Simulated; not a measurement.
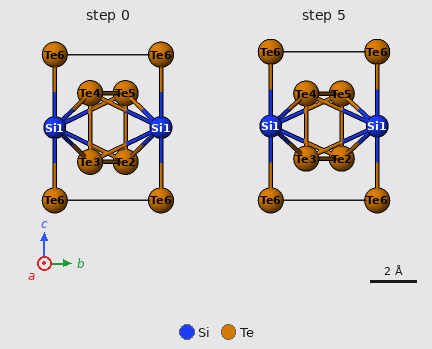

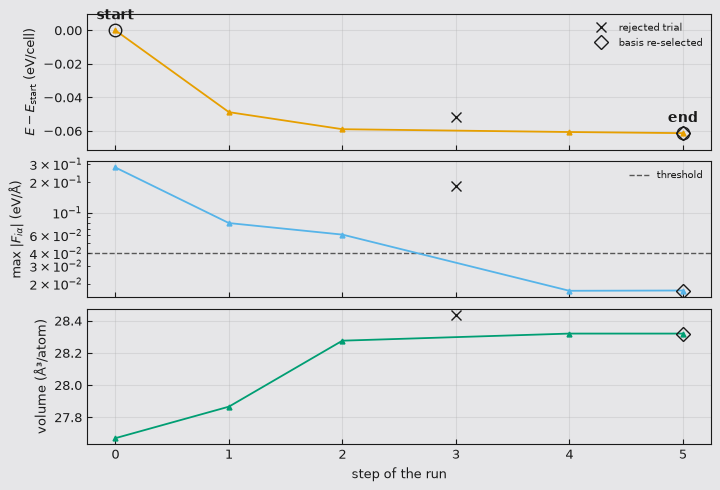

First and last geometry of a relaxation of crystalline SiTe$_{5}$ (a generated structure, set up in P6/mmm) (coarse preliminary run), with the history of the run. The picture is a ball-and-stick view of the cell of the calculation, seen along the a axis.

Method: DFT PBE, scalar-relativistic, plane waves, PAW. Settings: plane-wave cutoff 420 eV; k-point mesh 6 × 6 × 4; occupations gaussian; smearing width 0.1 eV; no spin polarisation; cell and atoms relaxed; force threshold 0.04 eV/Å; at most 70 steps.

Q: Did the run converge, and what did it change?

A: It converged. After 3 accepted moves (5 points after the start) the energy has fallen by 61.3 meV per cell of the calculation. The largest force component goes from 0.28 to 0.017 eV/Å. The pressure goes from 0.13 to −0.02 GPa. The line search rejected the trial step at point 3 of the run. The SCF was repeated once at an unchanged geometry on a basis and grid sized afresh for the cell, which shifted the energy by 0.7 meV per cell of the calculation at most. The largest moves relative to the cell, 0.11 Å, are those of Te2, Te3, Te4 and Te5. Te5 goes along −c. Si stays in place. The volume changes by +2.3 %, with a = b 5.444 → 5.455 Å (+0.2 %), c 6.469 → 6.595 Å (+1.9 %). Among the contacts that change: Te2–Te5 3.052 → 2.889 Å, Si1–Te6 3.235 → 3.297 Å, Si1–Te2 3.494 → 3.465 Å, Te2–Te3 3.143 → 3.149 Å. The space group stays P6/mmm (No. 191).

A run of the PBE cell relaxation behind this (6 atoms in its input) took 70 s (wall time) on one thread of Arm Neoverse V2, with a peak memory of 0.47 GiB. The command was `dft run input.yaml --threads 1 --pin off --max-ram 2560MiB --backend cpu --events-out ev --progress --plain --runs-dir out`. The host was shared with other jobs. The program was a development build.
